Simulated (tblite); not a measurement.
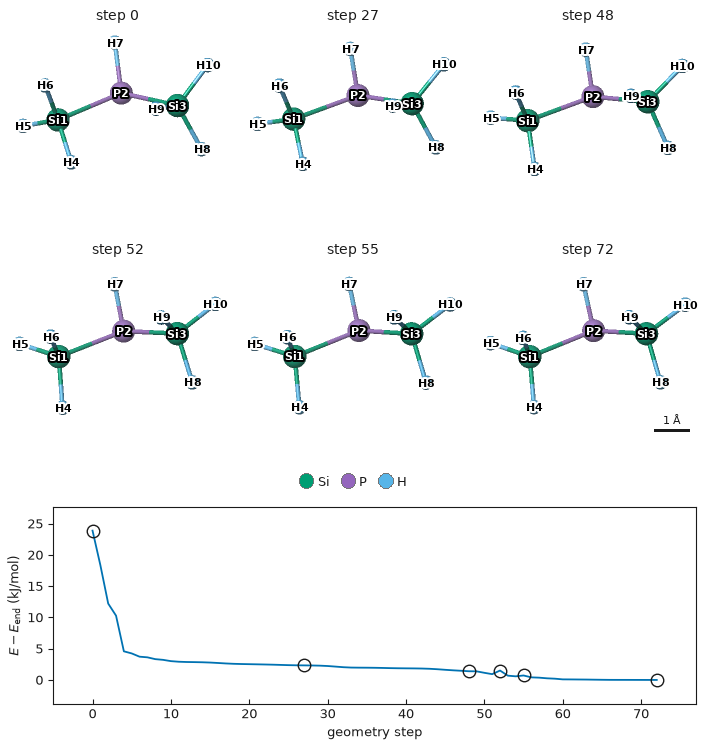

Frames of a relaxation of Si$_{2}$PH$_{7}$, marked on the history of the run. Style: ball-and-stick. Shown at a tilt.

Theory: GFN2-xTB geometry optimisation, gas phase (tblite 0.8.0). 

Q: What happens along the run?

A: The largest move after the best rigid fit is that of H4, 0.75 Å. By element the largest moves are H 0.75 Å, Si 0.18 Å, P 0.14 Å. Among the contacts that change: P2–H7 1.468 → 1.379 Å, Si1–H4 1.445 → 1.461 Å, Si3–H9 1.479 → 1.466 Å, Si1–P2 2.216 → 2.229 Å. Bond angles that change, for instance: Si3–P2–H7 106.2° → 95.6°, Si1–P2–H7 105.1° → 95.7°, P2–Si1–H6 106.2° → 113.4°. Among other motions, groups turn about Si1–P2 by about 25°, P2–Si3 by about 25°. The energy falls by 23.9 kJ/mol in 72 geometry steps. The run took 0.32 s on 1 thread of Arm Neoverse V1, with other jobs on the host. From step 0 to 27: H7 moves most (0.28 Å), energy −21.5 kJ/mol. From step 27 to 48: H atoms move most (0.30 Å), energy −0.94 kJ/mol. From step 48 to 52: H4 moves most (0.38 Å), energy +0.11 kJ/mol. From step 52 to 55: H9 moves most (0.07 Å), energy −0.79 kJ/mol. From step 55 to 72: H5 moves most (0.04 Å), energy −0.71 kJ/mol.

```json
{"step": "0", "E − E(0), kJ/mol": "0.00"}
{"step": "1", "E − E(0), kJ/mol": "-5.52"}
{"step": "2", "E − E(0), kJ/mol": "-11.66"}
{"step": "3", "E − E(0), kJ/mol": "-13.60"}
{"step": "4", "E − E(0), kJ/mol": "-19.30"}
{"step": "5", "E − E(0), kJ/mol": "-19.64"}
{"step": "6", "E − E(0), kJ/mol": "-20.16"}
{"step": "7", "E − E(0), kJ/mol": "-20.26"}
{"step": "8", "E − E(0), kJ/mol": "-20.55"}
{"step": "9", "E − E(0), kJ/mol": "-20.66"}
{"step": "10", "E − E(0), kJ/mol": "-20.87"}
{"step": "13", "E − E(0), kJ/mol": "-21.03"}
{"step": "17", "E − E(0), kJ/mol": "-21.24"}
{"step": "20", "E − E(0), kJ/mol": "-21.36"}
{"step": "23", "E − E(0), kJ/mol": "-21.44"}
{"step": "26", "E − E(0), kJ/mol": "-21.54"}
{"step": "30", "E − E(0), kJ/mol": "-21.65"}
{"step": "33", "E − E(0), kJ/mol": "-21.90"}
{"step": "36", "E − E(0), kJ/mol": "-21.93"}
{"step": "39", "E − E(0), kJ/mol": "-22.01"}
{"step": "43", "E − E(0), kJ/mol": "-22.09"}
{"step": "46", "E − E(0), kJ/mol": "-22.34"}
{"step": "49", "E − E(0), kJ/mol": "-22.50"}
{"step": "52", "E − E(0), kJ/mol": "-22.37"}
{"step": "56", "E − E(0), kJ/mol": "-23.46"}
{"step": "59", "E − E(0), kJ/mol": "-23.68"}
{"step": "62", "E − E(0), kJ/mol": "-23.80"}
{"step": "65", "E − E(0), kJ/mol": "-23.85"}
{"step": "69", "E − E(0), kJ/mol": "-23.87"}
{"step": "72", "E − E(0), kJ/mol": "-23.88"}
```
